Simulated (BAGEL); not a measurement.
**HF/STO-3G (density fitting with qzvpp-jkfit) run of C2H2N2S (SMILES c1csnn1)**

What is the electronic atomisation energy of C2H2N2S at HF/STO-3G (density fitting with qzvpp-jkfit)? 

The results are computed with BAGEL 1.2.2.

8 further runs of the same task are left out: 8 set aside as unsound or not needed.

## Step 1: Starting point

C2H2N2S has 7 atoms, charge 0, and is taken as a singlet. SMILES: `c1csnn1`. Geometry: relaxed at GFN2-xTB.

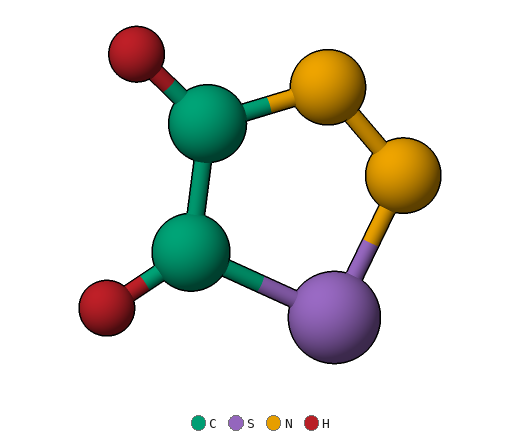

Viewed from a chosen angle; carbon teal, sulfur purple, nitrogen amber, hydrogen red.

## Step 2: A single-point energy at HF/STO-3G (density fitting with qzvpp-jkfit)

File input.json:

```json
{ "bagel" : [

{
  "title" : "molecule",
  "basis" : "sto-3g",
  "df_basis" : "qzvpp-jkfit",
  "angstrom" : true,
  "geometry" : [
    { "atom" : "C", "xyz" : [       0.531610,       0.590150,       0.083870 ] },
    { "atom" : "C", "xyz" : [      -0.613890,       0.059540,       0.618760 ] },
    { "atom" : "S", "xyz" : [      -1.042000,      -1.306100,      -0.309050 ] },
    { "atom" : "N", "xyz" : [       0.273170,      -1.086060,      -1.298310 ] },
    { "atom" : "N", "xyz" : [       0.972270,      -0.095630,      -0.980860 ] },
    { "atom" : "H", "xyz" : [       1.068950,       1.453710,       0.426390 ] },
    { "atom" : "H", "xyz" : [      -1.190120,       0.384400,       1.459200 ] }
  ]
},

{
  "title" : "hf"
},

{
  "title" : "print",
  "file" : "orbitals.molden",
  "orbitals" : true
}

]}
```

Run with:

```
$ BAGEL_NUM_THREADS=1 BAGEL input.json > input.out
```

The program printed:

```text
* using 1 threads per process

  ===============================================================
  ===============================================================

  *** Geometry ***

  { "atom" : "C", "xyz" : [      1.004597,      1.115222,      0.158491 ] },
  { "atom" : "C", "xyz" : [     -1.160084,      0.112514,      1.169287 ] },
  { "atom" : "S", "xyz" : [     -1.969095,     -2.468171,     -0.584020 ] },
  { "atom" : "N", "xyz" : [      0.516216,     -2.052356,     -2.453450 ] },
  { "atom" : "N", "xyz" : [      1.837324,     -0.180715,     -1.853557 ] },
  { "atom" : "H", "xyz" : [      2.020023,      2.747114,      0.805760 ] },
  { "atom" : "H", "xyz" : [     -2.249001,      0.726411,      2.757488 ] },

  Number of auxiliary basis functions:      468

  Since a DF basis is specified, we compute 2- and 3-index integrals:
    o Being stored without compression. Storage requirement is 0.004 GB

  Number of basis functions:       31
  Number of electrons      :       44

    * METHOD: MOLECULE                             0.18

  *** RHF ***

  === Nuclear Repulsion ===
   210.4758589863

      * DIIS with orbital gradients will be used.

  === RHF iteration (sto-3g) ===
      0       -576.51446155          0.01175062           0.02
      1       -576.55406074          0.00599027           0.02
      2       -576.56563499          0.00140303           0.02
      3       -576.56701609          0.00057085           0.02
      4       -576.56725427          0.00025652           0.02
      5       -576.56733582          0.00007067           0.02
      6       -576.56733914          0.00003617           0.02
      7       -576.56733981          0.00001222           0.02
      8       -576.56733993          0.00000368           0.02
      9       -576.56733995          0.00000159           0.02
     10       -576.56733995          0.00000073           0.02
     11       -576.56733995          0.00000024           0.02
     12       -576.56733995          0.00000011           0.02
     13       -576.56733995          0.00000006           0.02
     14       -576.56733995          0.00000002           0.02
     15       -576.56733995          0.00000001           0.02
    * SCF iteration converged.

    * Permanent dipole moment:
           (    0.876814,    -0.249712,    -1.042282) a.u.

    * METHOD: HF                                   0.44

    * METHOD: PRINT                                0.00

  ===============================================================
```

It took 1 s on 1 thread of Intel Xeon 6975P-C (Granite Rapids), shared host.

## Step 3: The C atom, same level

File input.json:

```json
{ "bagel": [

{
  "title": "molecule",
  "basis": "sto-3g",
  "df_basis": "qzvpp-jkfit",
  "angstrom": "true",
  "geometry": [
    { "atom": "C", "xyz": [       0.000000,       0.000000,       0.000000 ] }
  ]
},

{
  "title": "uhf",
  "charge": 0,
  "nopen": 2
},

{
  "title": "print",
  "file": "orbitals.molden",
  "orbitals": "true"
}

]}
```

Run the same way, it converges to -37.19852 Eh (log not shown).

## Step 4: The H atom at the same level

File calc.json:

```json
{ "bagel": [

{
  "title": "molecule",
  "basis": "sto-3g",
  "df_basis": "qzvpp-jkfit",
  "angstrom": true,
  "geometry": [
    { "atom": "H", "xyz": [       0.000000,       0.000000,       0.000000 ] }
  ]
},

{ "title": "uhf", "nopen": 1 },

{ "title": "print", "file": "orbitals.molden", "orbitals": true }

]}
```

Run the same way, it converges to -0.46658 Eh (log not shown).

## Step 5: The N atom

File job.json:

```json
{ "bagel": [

{
  "title": "molecule",
  "basis": "sto-3g",
  "df_basis": "qzvpp-jkfit",
  "angstrom": true,
  "geometry": [
    { "atom": "N", "xyz": [    0.000000,    0.000000,    0.000000 ] }
  ]
},
{ "title": "uhf", "nopen": 3 },
{ "title": "print", "file": "orbitals.molden", "orbitals": true }

]}
```

Run the same way, it converges to -53.71912 Eh (log not shown).

## Step 6: The S atom, same level

File hf.json:

```json
{ "bagel" : [

{
  "title" : "molecule",
  "basis" : "sto-3g",
  "df_basis" : "qzvpp-jkfit",
  "angstrom" : true,
  "geometry" : [
    { "atom" : "S", "xyz" : [    0.000000,    0.000000,    0.000000 ] }
  ]
},
{ "title" : "uhf", "nopen" : 2 },
{ "title" : "print", "file" : "orbitals.molden", "orbitals" : true }

]}
```

Run the same way, it converges to -393.13041 Eh (log not shown).

## Step 7: What came out

Level: HF/STO-3G (density fitting with qzvpp-jkfit).

| quantity | value |
| --- | --- |
| molecule: total energy | -576.56734 Eh |
| molecule: dipole moment | 3.52 D |
| molecule: HOMO energy | -8.53 eV |
| molecule: LUMO energy | 5.73 eV |
| molecule: HOMO–LUMO gap | 14.26 eV |
| C atom: total energy | -37.19852 Eh |
| C atom: dipole moment | 0.00 D |
| C atom: ⟨S²⟩ | 2.000 |
| H atom: total energy | -0.46658 Eh |
| H atom: dipole moment | 0.00 D |
| H atom: ⟨S²⟩ | 0.750 |
| N atom: total energy | -53.71912 Eh |
| N atom: dipole moment | 0.00 D |
| N atom: ⟨S²⟩ | 3.750 |
| S atom: total energy | -393.13041 Eh |
| S atom: dipole moment | 0.00 D |
| S atom: ⟨S²⟩ | 2.000 |
| electronic atomisation energy | 18.190 eV |

Taking the molecule apart into free atoms costs 18.19 eV (419 kcal/mol), before zero-point energy and without spin-orbit coupling. Hartree–Fock lacks the correlation of the bonding pairs, which as a rule makes this value much too low; in minimal bases other errors can mask that. In a minimal basis such a difference can be off by several eV, whatever the method.
